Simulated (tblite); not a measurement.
# C9H12O2: the cost of one run

Programs: tblite 0.8.0 and PySCF 2.14.0, with density-fitted response routines of our own. Each step states its level of theory. These are calculated values for one molecule in the gas phase, unless marked as measured. Atoms count from 0, in the outputs and in this text.

### Step 1. The starting structure

23 atoms, charge 0, multiplicity 1; geometry from: force field or distance geometry start.

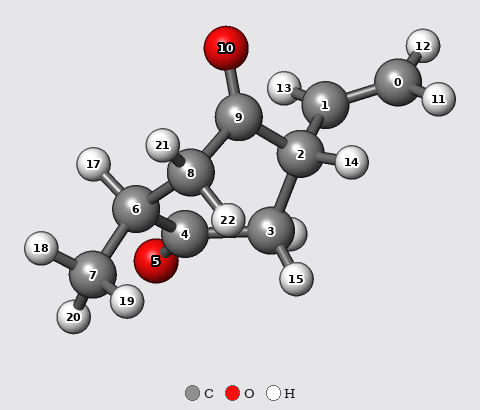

As it starts; carbon grey, oxygen red, hydrogen white, atoms numbered.

### Step 2. Geometry optimisation with GFN2-xTB

What the job is given:

```
{"job": {"kind": "relax", "xc": "GFN2-xTB", "basis": "xTB"}, "charge": 0, "multiplicity": 1}
C     -3.598500    -0.351600     0.382800
C     -2.360200    -0.795400     0.270500
C     -1.280200     0.238700     0.193500
C     -0.510400     0.081100    -1.102900
C      0.795300    -0.612700    -0.901500
O      1.049300    -1.504900    -1.725600
C      1.757700    -0.262600     0.176000
C      3.047100     0.307900    -0.351000
C      1.044400     0.757700     1.049100
C     -0.314000     0.136400     1.317100
O     -0.570600    -0.411500     2.371300
H     -3.829400     0.722300     0.402200
H     -4.474000    -1.001200     0.466300
H     -2.113700    -1.860500     0.259200
H     -1.749100     1.272500     0.259900
H     -0.397100     1.031500    -1.630700
H     -1.140100    -0.589600    -1.737500
H      1.999200    -1.153400     0.807300
H      3.814200     0.103400     0.428800
H      2.979600     1.402300    -0.456000
H      3.346900    -0.189200    -1.297700
H      1.579400     1.031100     1.953200
H      0.919300     1.674700     0.421800
```

Started as:

```
> OMP_NUM_THREADS=1 python probes_run.py task.json out
```

This one command runs all jobs of the session in turn.

Q: Estimate the wall time of this first job on 1 thread of Intel Xeon at 2.50GHz, shared host.

About 5.9 s.
